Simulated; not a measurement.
**Geometry relaxation, with input and output: C₂H₇BSn (part 2 of 2)**

Continued. System: C₂H₇BSn, SMILES [BH2][SnH]1[CH2][CH2]1. Method: RKS PBE-D4/def2-SVP. The geometry: force-field start.

Geometry of the input (Å):
```
B  -1.4328  1.5958  -0.6654
Sn 0.4602  0.9202  0.1061
C  0.3631  -0.9836  1.1341
C  0.6641  -1.2011  -0.2929
H  -1.6964  1.5984  -1.8552
H  -2.3061  2.0575  0.0657
H  1.9891  1.6105  -0.4805
H  -0.5715  -1.2536  1.5147
H  1.2945  -1.1883  1.8096
H  1.6071  -1.5730  -0.5329
H  -0.3059  -1.6397  -0.7828
```

Trajectory as extended XYZ, continued
```
11
Properties=species:S:1:pos:R:3:forces:R:3 step=9 energy=-8687.06286
B    -1.3331    1.4589   -0.8535   -0.0027  -0.0529   0.0514
Sn    0.5050    1.2146    0.3398    0.0532   0.0913  -0.0076
C     0.5012   -0.9525    1.1997   -0.0646  -0.0499  -0.1220
C     0.3611   -1.2148   -0.1903    0.0336  -0.0960   0.2252
H    -1.4451    2.3751   -1.6498   -0.0315  -0.0692   0.0436
H    -2.3087    0.8168   -0.4871    0.1063   0.0420  -0.1152
H     2.0574    1.2416   -0.4707   -0.0369   0.0222   0.0064
H    -0.3864   -1.0221    1.8503    0.0623  -0.0197   0.0243
H     1.4767   -1.0746    1.6995   -0.0323   0.0210  -0.0346
H     1.2555   -1.4152   -0.8040   -0.1251   0.0341  -0.0299
H    -0.6183   -1.4848   -0.6136    0.0377   0.0770  -0.0418
11
Properties=species:S:1:pos:R:3:forces:R:3 step=10 energy=-8687.08967
B    -1.2651    1.3939   -0.8636   -0.0829  -0.1136   0.0607
Sn    0.5378    1.2756    0.4281   -0.0814   0.0543   0.0347
C     0.4999   -0.9697    1.1970    0.0327   0.0108   0.3362
C     0.2903   -1.1891   -0.1714   -0.0477  -0.0206  -0.3431
H    -1.4079    2.3127   -1.6507   -0.0211  -0.0479  -0.0091
H    -2.2213    0.6739   -0.5828    0.1679   0.1584  -0.0653
H     2.0574    1.2977   -0.4586   -0.0364  -0.0395   0.0128
H    -0.3523   -1.0397    1.8957    0.1012   0.0304  -0.0086
H     1.5025   -1.0935    1.6428   -0.0786  -0.0181  -0.0432
H     1.1498   -1.3520   -0.8462   -0.1810  -0.0220   0.0049
H    -0.7257   -1.3667   -0.5699    0.2273   0.0078   0.0200
11
Properties=species:S:1:pos:R:3:forces:R:3 step=11 energy=-8687.09323
B    -1.2293    1.3700   -0.8966   -0.0795  -0.0248   0.1360
Sn    0.4898    1.3181    0.5228    0.0791  -0.0989  -0.0491
C     0.5379   -0.9770    1.2007   -0.1703  -0.0394  -0.1217
C     0.2502   -1.1600   -0.1702   -0.0239   0.0442   0.1389
H    -1.3637    2.2713   -1.7033    0.0449  -0.0306  -0.0509
H    -2.1801    0.6423   -0.6597   -0.0035   0.0437  -0.0471
H     1.9958    1.2879   -0.3884    0.0346   0.0569  -0.0106
H    -0.2747   -1.0478    1.9472    0.1144  -0.0474  -0.0828
H     1.5636   -1.1236    1.5880   -0.1313   0.0561  -0.0843
H     1.0665   -1.3314   -0.8968   -0.1761   0.0472   0.0808
H    -0.7906   -1.3066   -0.5232    0.3114  -0.0071   0.0909
11
Properties=species:S:1:pos:R:3:forces:R:3 step=12 energy=-8687.10513
B    -1.2392    1.3774   -0.8803    0.0089  -0.0481  -0.0304
Sn    0.5003    1.3006    0.5038   -0.0153  -0.0375   0.0452
C     0.5289   -0.9733    1.2030   -0.0725  -0.0027  -0.0623
C     0.2465   -1.1509   -0.1692    0.0090  -0.0149   0.0605
H    -1.3419    2.2565   -1.7166    0.0267  -0.0120  -0.0012
H    -2.2017    0.6686   -0.6488   -0.0342   0.0248   0.0256
H     2.0144    1.2988   -0.3909    0.0148   0.0211  -0.0124
H    -0.2782   -1.0815    1.9481    0.0681   0.0099  -0.0453
H     1.5562   -1.1004    1.5854   -0.0532   0.0072  -0.0415
H     1.0616   -1.3025   -0.8966   -0.0804   0.0100   0.0317
H    -0.7816   -1.3502   -0.5172    0.1281   0.0422   0.0300
11
Properties=species:S:1:pos:R:3:forces:R:3 step=13 energy=-8687.10637
B    -1.2256    1.3556   -0.8856   -0.0140  -0.0765   0.1123
Sn    0.4660    1.2972    0.5663    0.0290   0.0335  -0.0113
C     0.5415   -0.9843    1.2008    0.0751  -0.0234   0.0253
C     0.2359   -1.1477   -0.1652   -0.1294   0.1259  -0.0226
H    -1.2222    2.1769   -1.7829   -0.0432  -0.0074  -0.0257
H    -2.2372    0.7259   -0.6305   -0.0144   0.0083  -0.0806
H     1.9428    1.3621   -0.3883    0.0908  -0.0276   0.0194
H    -0.2401   -1.1201    1.9652   -0.0037  -0.0044  -0.0239
H     1.5781   -1.1131    1.5503    0.0103   0.0060   0.0157
H     1.0251   -1.2758   -0.9216    0.0062   0.0027   0.0248
H    -0.7988   -1.3335   -0.4880   -0.0067  -0.0371  -0.0334
11
Properties=species:S:1:pos:R:3:forces:R:3 step=14 energy=-8687.11556
B    -1.2173    1.3159   -0.8775    0.0451   0.0322   0.0382
Sn    0.4852    1.3031    0.5744   -0.0321   0.0518  -0.0236
C     0.5366   -0.9735    1.1947    0.0850   0.0050   0.1272
C     0.2134   -1.1074   -0.1712   -0.1051   0.0365  -0.1190
H    -1.2176    2.1330   -1.7830   -0.0213  -0.0644  -0.0012
H    -2.2326    0.6857   -0.6370    0.0210   0.0155  -0.0069
H     1.9858    1.3483   -0.3554    0.0022  -0.0048   0.0217
H    -0.2375   -1.1172    1.9663    0.0185  -0.0048  -0.0432
H     1.5774   -1.1090    1.5300   -0.0079  -0.0216   0.0050
H     0.9946   -1.2344   -0.9361    0.0022  -0.0092   0.0274
H    -0.8224   -1.3013   -0.4847   -0.0077  -0.0361  -0.0255
11
Properties=species:S:1:pos:R:3:forces:R:3 step=15 energy=-8687.12445
B    -1.1914    1.2735   -0.8641    0.0932   0.0154  -0.1794
Sn    0.4854    1.3322    0.6304   -0.0366  -0.0404  -0.0129
C     0.5407   -0.9636    1.1834    0.0900   0.0365   0.0933
C     0.1664   -1.0499   -0.1803   -0.0656   0.0427  -0.0701
H    -1.1499    2.0150   -1.8418   -0.0093  -0.1331   0.1581
H    -2.2191    0.6595   -0.6361    0.0087   0.0679   0.0635
H     1.9981    1.3740   -0.2906   -0.0416   0.0174   0.0123
H    -0.2037   -1.1395    1.9798    0.0438  -0.0003  -0.1073
H     1.5946   -1.1189    1.4739   -0.0764  -0.0038  -0.0205
H     0.9197   -1.1705   -0.9755   -0.0051   0.0016   0.0759
H    -0.8753   -1.2688   -0.4586   -0.0011  -0.0039  -0.0127
11
Properties=species:S:1:pos:R:3:forces:R:3 step=16 energy=-8687.15169
B    -1.1460    1.1813   -0.8547   -0.0537   0.1376  -0.2632
Sn    0.4930    1.3558    0.6823   -0.0371  -0.0698  -0.0096
C     0.5326   -0.9434    1.1651    0.1584   0.0645   0.2207
C     0.1187   -0.9694   -0.1986   -0.1371   0.0951  -0.1868
H    -1.0659    1.8484   -1.8984    0.0209  -0.3416   0.3502
H    -2.2213    0.6658   -0.5767    0.1400   0.0915   0.0247
H     2.0174    1.4113   -0.2271   -0.0395   0.0171   0.0221
H    -0.1879   -1.1675    1.9755    0.0861   0.0366  -0.1998
H     1.5952   -1.1233    1.4164   -0.1515  -0.0209  -0.0491
H     0.8516   -1.0843   -1.0144    0.0008  -0.0107   0.1047
H    -0.9220   -1.2315   -0.4489    0.0128   0.0008  -0.0139
11
Properties=species:S:1:pos:R:3:forces:R:3 step=17 energy=-8687.21489
B    -1.1185    1.1094   -0.8209   -0.0033  -0.0550  -0.3760
Sn    0.5033    1.3759    0.7205    0.0256  -0.0621   0.0333
C     0.5209   -0.9160    1.1410    0.2194   0.0322   0.4263
C     0.0884   -0.8952   -0.2243   -0.2252   0.2754  -0.3477
H    -0.9993    1.6667   -1.9248    0.0012  -0.3157   0.4116
H    -2.2172    0.6721   -0.5064    0.1269   0.1129   0.0482
H     2.0346    1.4362   -0.1799   -0.0345   0.0375   0.0143
H    -0.1943   -1.1637    1.9500    0.0928   0.0357  -0.2134
H     1.5818   -1.1365    1.3726   -0.2029  -0.0363  -0.0694
H     0.8161   -1.0261   -1.0428   -0.0067   0.0110   0.0939
H    -0.9504   -1.1797   -0.4645    0.0066  -0.0357  -0.0211
11
Properties=species:S:1:pos:R:3:forces:R:3 step=18 energy=-8687.34146
B    -1.0763    1.0062   -0.8009   -0.0928  -0.2767  -0.2282
Sn    0.5205    1.3955    0.7503    0.0365  -0.0037   0.0679
C     0.5034   -0.8857    1.1205    0.3001  -0.0187   0.5761
C     0.0529   -0.8086   -0.2491   -0.3611   0.5620  -0.5398
H    -0.9448    1.4798   -1.9380    0.0348  -0.3060   0.3719
H    -2.2051    0.7041   -0.4246    0.2183   0.0890   0.0044
H     2.0581    1.4682   -0.1399    0.0098   0.0226   0.0214
H    -0.2080   -1.1689    1.9221    0.0932   0.0725  -0.2231
H     1.5589   -1.1552    1.3291   -0.2435  -0.0656  -0.0956
H     0.7804   -0.9442   -1.0667    0.0027  -0.0234   0.0793
H    -0.9747   -1.1482   -0.4825    0.0021  -0.0521  -0.0343
11
Properties=species:S:1:pos:R:3:forces:R:3 step=19 energy=-8687.50541
B    -1.0539    0.9266   -0.7699    0.0752  -0.6605  -0.2799
Sn    0.5355    1.4205    0.7751    0.1024   0.0358   0.0994
C     0.4898   -0.8524    1.0995    0.3279  -0.1439   0.5730
C     0.0278   -0.7269   -0.2766   -0.4013   0.7980  -0.4766
H    -0.9055    1.2889   -1.9385   -0.0298  -0.1223   0.3169
H    -2.1859    0.7364   -0.3463    0.1385   0.0751   0.0246
H     2.0828    1.4980   -0.1010    0.0280   0.0158   0.0122
H    -0.2275   -1.1528    1.8877    0.0554   0.0831  -0.1739
H     1.5285   -1.1964    1.2855   -0.2601  -0.0313  -0.0939
H     0.7602   -0.8816   -1.0860    0.0057  -0.0040   0.0499
H    -0.9864   -1.1173   -0.5089   -0.0418  -0.0457  -0.0516
11
Properties=species:S:1:pos:R:3:forces:R:3 step=20 energy=-8687.65764
B    -1.0403    0.8415   -0.7627    0.0542  -0.7657  -0.0142
Sn    0.5671    1.4359    0.7722    0.0928   0.1746   0.1723
C     0.4691   -0.8325    1.0906    0.2783  -0.1475   0.4108
C     0.0262   -0.6629   -0.2995   -0.4203   0.8507  -0.4156
H    -0.9497    1.1402   -1.9467   -0.0105  -0.0110   0.1955
H    -2.1468    0.7836   -0.2338    0.1997  -0.0284  -0.0673
H     2.1306    1.5311   -0.0778    0.0480  -0.0568  -0.0075
H    -0.2780   -1.1247    1.8522    0.0319   0.1067  -0.1256
H     1.4750   -1.2608    1.2739   -0.2095   0.0020  -0.0792
H     0.7812   -0.8074   -1.0892    0.0021  -0.0854   0.0197
H    -0.9690   -1.1010   -0.5585   -0.0667  -0.0392  -0.0889
11
Properties=species:S:1:pos:R:3:forces:R:3 step=21 energy=-8687.77284
B    -0.9860    0.6565   -0.7384   -1.6322   0.7602  -0.7119
Sn    0.6057    1.4893    0.8029    0.1762   0.2343   0.4172
C     0.4421   -0.7807    1.0680    0.3700  -0.1346   0.1991
C    -0.0195   -0.5350   -0.3370    1.2306  -0.8032   0.3754
H    -0.9403    1.0186   -1.9071   -0.0867  -0.0115   0.1524
H    -2.0687    0.7488   -0.1412    0.3670   0.0281  -0.1187
H     2.1779    1.5234   -0.0536    0.0498  -0.1023  -0.0369
H    -0.3204   -1.0686    1.8136   -0.0301   0.1259  -0.0651
H     1.4106   -1.3085    1.2198   -0.3794   0.0328  -0.1638
H     0.7501   -0.7346   -1.1049   -0.0019  -0.0625   0.0384
H    -0.9861   -1.0662   -0.6017   -0.0633  -0.0673  -0.0861
11
Properties=species:S:1:pos:R:3:forces:R:3 step=22 energy=-8687.86946
B    -1.0554    0.6714   -0.7725   -0.0874  -0.2368   0.1728
Sn    0.6178    1.5054    0.8229    0.1942   0.0779   0.1272
C     0.4688   -0.7677    1.0775    0.0226  -0.1352  -0.0275
C     0.0413   -0.5289   -0.3389   -0.0554   0.1670   0.0981
H    -1.0619    1.0234   -1.9404    0.0377  -0.0689   0.1002
H    -2.0983    0.7546   -0.1147    0.3373  -0.0949  -0.1335
H     2.1983    1.4537   -0.0341   -0.0437   0.0224  -0.0531
H    -0.3308   -0.9813    1.8113    0.0032  -0.0037  -0.1304
H     1.3744   -1.3949    1.2310   -0.2207   0.2703  -0.0373
H     0.8239   -0.7169   -1.0948   -0.0376   0.0197  -0.0075
H    -0.9128   -1.0757   -0.6266   -0.1501  -0.0178  -0.1090
11
Properties=species:S:1:pos:R:3:forces:R:3 step=23 energy=-8687.89827
B    -1.0510    0.6471   -0.7621   -0.1051  -0.1622   0.0871
Sn    0.6594    1.5155    0.8430   -0.0075   0.0464   0.0419
C     0.4402   -0.7557    1.0750    0.1486  -0.1717   0.0129
C     0.0479   -0.5152   -0.3444    0.0108   0.1479   0.0596
H    -1.0873    0.9911   -1.9292    0.0070  -0.0231   0.0624
H    -2.0590    0.7330   -0.0633    0.1935  -0.0320  -0.1127
H     2.2105    1.4541   -0.0708   -0.0218  -0.0388   0.0102
H    -0.3844   -0.9876    1.7743    0.0428   0.0852  -0.0423
H     1.3422   -1.3752    1.2457   -0.1400   0.1072  -0.0077
H     0.8451   -0.6903   -1.0878   -0.0280  -0.0086  -0.0192
H    -0.8984   -1.0736   -0.6600   -0.1003   0.0495  -0.0921
11
Properties=species:S:1:pos:R:3:forces:R:3 step=24 energy=-8687.90968
B    -1.0513    0.6124   -0.7602   -0.1903  -0.0143  -0.0708
Sn    0.6698    1.5305    0.8741    0.0374   0.0063   0.0003
C     0.4382   -0.7422    1.0637    0.0081  -0.0792  -0.0080
C     0.0574   -0.4907   -0.3566    0.2633  -0.0591   0.2140
H    -1.1181    0.9522   -1.9239   -0.0104   0.0163   0.0089
H    -2.0228    0.7105   -0.0268    0.0201   0.0153  -0.0396
H     2.2048    1.4109   -0.0612   -0.0043   0.0160  -0.0067
H    -0.3992   -0.9360    1.7585    0.0314  -0.0057  -0.0461
H     1.3175   -1.3837    1.2431   -0.0305   0.0382   0.0181
H     0.8575   -0.6642   -1.0977   -0.0238  -0.0124  -0.0103
H    -0.8884   -1.0565   -0.6925   -0.1012   0.0785  -0.0597
11
Properties=species:S:1:pos:R:3:forces:R:3 step=25 energy=-8687.91449
B    -1.0592    0.6042   -0.7628    0.0441  -0.0239  -0.0493
Sn    0.6797    1.5300    0.8797   -0.0199   0.0218   0.0028
C     0.4390   -0.7457    1.0666   -0.0300  -0.0019  -0.0945
C     0.0641   -0.4866   -0.3527    0.1789  -0.0511   0.1753
H    -1.1260    0.9497   -1.9233    0.0033  -0.0058  -0.0255
H    -2.0229    0.7060   -0.0306   -0.0823   0.0124   0.0535
H     2.2073    1.4122   -0.0680   -0.0052   0.0008  -0.0065
H    -0.4025   -0.9383    1.7542    0.0075   0.0038   0.0039
H     1.3164   -1.3847    1.2515    0.0136  -0.0126   0.0042
H     0.8610   -0.6650   -1.0956   -0.0199  -0.0003  -0.0146
H    -0.8916   -1.0387   -0.6985   -0.0902   0.0568  -0.0494
11
Properties=species:S:1:pos:R:3:forces:R:3 step=26 energy=-8687.91657
B    -1.0614    0.5847   -0.7664   -0.1106   0.0704   0.1602
Sn    0.6954    1.5341    0.9004   -0.0796   0.0210  -0.0227
C     0.4406   -0.7512    1.0680   -0.1186   0.1049  -0.2114
C     0.0835   -0.4758   -0.3475    0.0805  -0.0458   0.1458
H    -1.1363    0.9280   -1.9301    0.0168  -0.0408   0.0432
H    -2.0273    0.6970   -0.0118    0.1968  -0.0291  -0.1603
H     2.1994    1.4078   -0.0851   -0.0033  -0.0079   0.0042
H    -0.4126   -0.9314    1.7416   -0.0133   0.0064   0.0699
H     1.3091   -1.3921    1.2656    0.0970  -0.0973  -0.0036
H     0.8736   -0.6655   -1.0943   -0.0099   0.0156  -0.0185
H    -0.8985   -0.9924   -0.7200   -0.0557   0.0028  -0.0067
11
Properties=species:S:1:pos:R:3:forces:R:3 step=27 energy=-8687.92117
B    -1.0563    0.5924   -0.7650    0.0863  -0.0166   0.0452
Sn    0.6804    1.5335    0.8987   -0.0350   0.0268  -0.0047
C     0.4462   -0.7577    1.0689   -0.0869   0.0292  -0.1607
C     0.0840   -0.4802   -0.3424    0.0268  -0.0315   0.0874
H    -1.1238    0.9283   -1.9284    0.0256  -0.0184  -0.0184
H    -2.0209    0.7028   -0.0302   -0.0203  -0.0009   0.0263
H     2.1840    1.4172   -0.0864    0.0036  -0.0019  -0.0051
H    -0.4016   -0.9356    1.7509   -0.0007   0.0012   0.0456
H     1.3181   -1.4013    1.2616    0.0158  -0.0150  -0.0167
H     0.8669   -0.6764   -1.0949   -0.0068   0.0207  -0.0090
H    -0.9115   -0.9798   -0.7123   -0.0084   0.0065   0.0102
11
Properties=species:S:1:pos:R:3:forces:R:3 step=28 energy=-8687.92267
B    -1.0507    0.5936   -0.7620    0.0400  -0.0014  -0.0069
Sn    0.6721    1.5346    0.8968   -0.0045   0.0170   0.0034
C     0.4457   -0.7622    1.0669   -0.0488  -0.0081  -0.0644
C     0.0840   -0.4833   -0.3397    0.0246  -0.0145   0.0424
H    -1.1105    0.9251   -1.9276    0.0101  -0.0106  -0.0081
H    -2.0181    0.7069   -0.0316   -0.0284  -0.0017   0.0246
H     2.1754    1.4246   -0.0904    0.0004  -0.0026  -0.0033
H    -0.3985   -0.9371    1.7555    0.0122   0.0014   0.0166
H     1.3191   -1.4057    1.2567    0.0009   0.0036  -0.0053
H     0.8643   -0.6789   -1.0950   -0.0039   0.0101  -0.0038
H    -0.9173   -0.9743   -0.7090   -0.0024   0.0069   0.0051
11
Properties=species:S:1:pos:R:3:forces:R:3 step=29 energy=-8687.92312
B    -1.0475    0.5948   -0.7606   -0.0044  -0.0071  -0.0062
Sn    0.6688    1.5364    0.8988    0.0044  -0.0020  -0.0024
C     0.4449   -0.7668    1.0655   -0.0087  -0.0107  -0.0035
C     0.0859   -0.4829   -0.3367    0.0014   0.0024   0.0007
H    -1.1024    0.9191   -1.9285    0.0027   0.0021  -0.0010
H    -2.0195    0.7067   -0.0334    0.0002   0.0035   0.0042
H     2.1682    1.4241   -0.0950   -0.0016   0.0029   0.0004
H    -0.3955   -0.9381    1.7594    0.0043  -0.0007   0.0028
H     1.3202   -1.4082    1.2538   -0.0020   0.0060   0.0004
H     0.8639   -0.6777   -1.0944    0.0001   0.0011   0.0016
H    -0.9218   -0.9642   -0.7083    0.0037   0.0023   0.0030
```

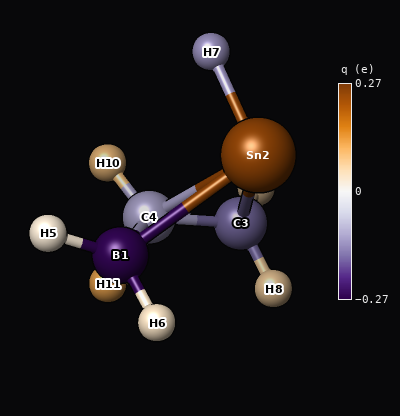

Fig. 1: Mulliken charges, as the colour of each atom (ball-and-stick view, seen at a tilt; atoms are numbered from 1 in the order of the input). By element: B −0.26, Sn +0.25, C −0.16 to −0.11 and H −0.13 to +0.12 e.

Summary

- outcome: converged
- total energy: −8687.9232 eV
- mean-field energy: −8687.6755 eV
- dispersion energy: −0.2476 eV
- SCF solution under orbital rotations: stable
- largest force (length of the vector) at the end: 0.014 eV/Å
- dipole moment: 1.49 D
- wall time: 29 s (CPU time 1.7 min)
- peak memory: 0.14 GiB

Hardware used: 4 threads of Arm Neoverse V2. The host was shared with other jobs. The program was a development build.
